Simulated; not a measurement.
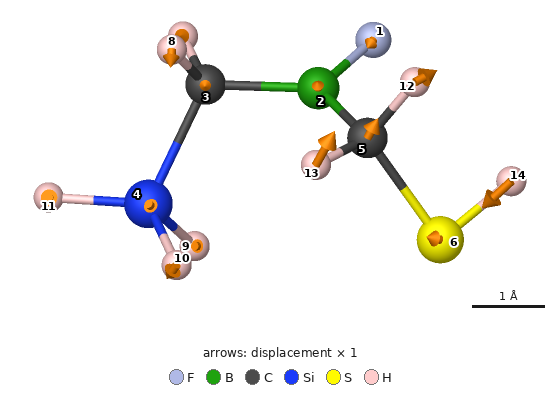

This is a relaxation of C2H8BFSSi. The starting structure is drawn; orange arrows show the displacements, at their true length. The two geometries are superimposed by the best rigid fit.

Style: ball-and-stick. Shown at a tilt.

The run was meant to prepare an end point of a later path (hydrogen shift) calculation, from a guessed geometry; whether the relaxed structure still is that end point isn't judged here.

The calculation used an electronic-structure code, RHF/def2-SVP. Settings: no spin polarisation; force threshold 0.02 eV/Å; at most 50 steps.

Question: Atoms of which element are displaced furthest, and by how much?

Answer: Hydrogen: up to 0.60 Å, against 0.33 Å for carbon.

Question: What did the optimiser do to the structure, and how much energy did it gain?

Answer: The energy falls by 19.7 kcal/mol in 12 geometry steps. Largest force component: 2.6 eV/Å at the start, 0.0063 eV/Å at the end. The largest moves after the best rigid fit, 0.60 Å, are those of H atoms. Largest moves by element: H 0.60 Å, C 0.33 Å, S 0.25 Å, Si 0.21 Å, F 0.18 Å, B 0.15 Å. Among the contacts that change: B–F 1.445 → 1.330 Å, H–S 1.438 → 1.335 Å, C–H 1.179 → 1.095 Å, H–Si 1.401 → 1.483 Å. Among the angles between lasting bonds that change: C–Si–H 104.4° → 111.0°, F–B–C 122.4° → 115.9°, H–Si–H 113.8° → 108.4°.

Limits of the set-up: Hartree-Fock leaves out electron correlation.

Run time: the run behind this (14 atoms in its input) took 49 s (wall time) on 2 threads of Intel Xeon Platinum 8259CL (Skylake/Cascade Lake), with a peak memory of 0.33 GiB. Launch command: `dft run input.yaml --threads 2 --pin off --max-ram 3072MiB --backend cpu --events-out ev --progress --plain --runs-dir out`. The host was shared with other jobs. The program was a development build.
